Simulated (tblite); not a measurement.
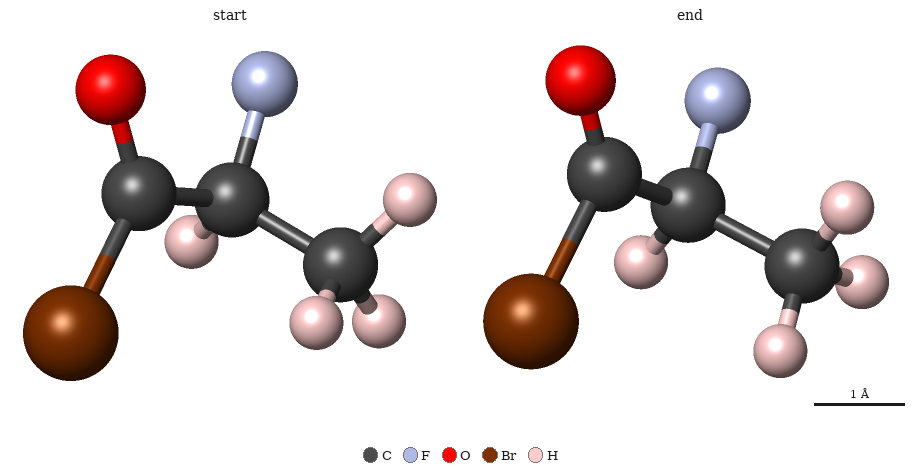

The structure of C$_{3}$H$_{4}$BrFO before (left) and after (right) a relaxation, at one scale.

The picture is a ball-and-stick view, seen at a tilt.

Computed with tblite, GFN2-xTB geometry optimisation, gas phase. 

Question: Summarise the run.

Answer: The energy falls by 0.548 eV in 64 geometry steps. An H atom moves most after the best rigid fit: 0.51 Å. By element the largest moves are H 0.51 Å, F 0.37 Å, C 0.23 Å, O 0.20 Å, Br 0.14 Å. Some distances before and after: C–O 1.251 → 1.175 Å, Br–C 1.900 → 1.967 Å, C–H 1.127 → 1.087 Å, C–C 1.489 → 1.526 Å. Bond angles that change, for instance: C–C–O 115.2° → 130.1°, C–C–Br 122.6° → 110.1°, O–C–Br 122.2° → 119.9°. Among other motions, groups turn about C–C by about 40°. Cost: 0.24 s on 1 thread of Arm Neoverse V2, with other jobs on the host.
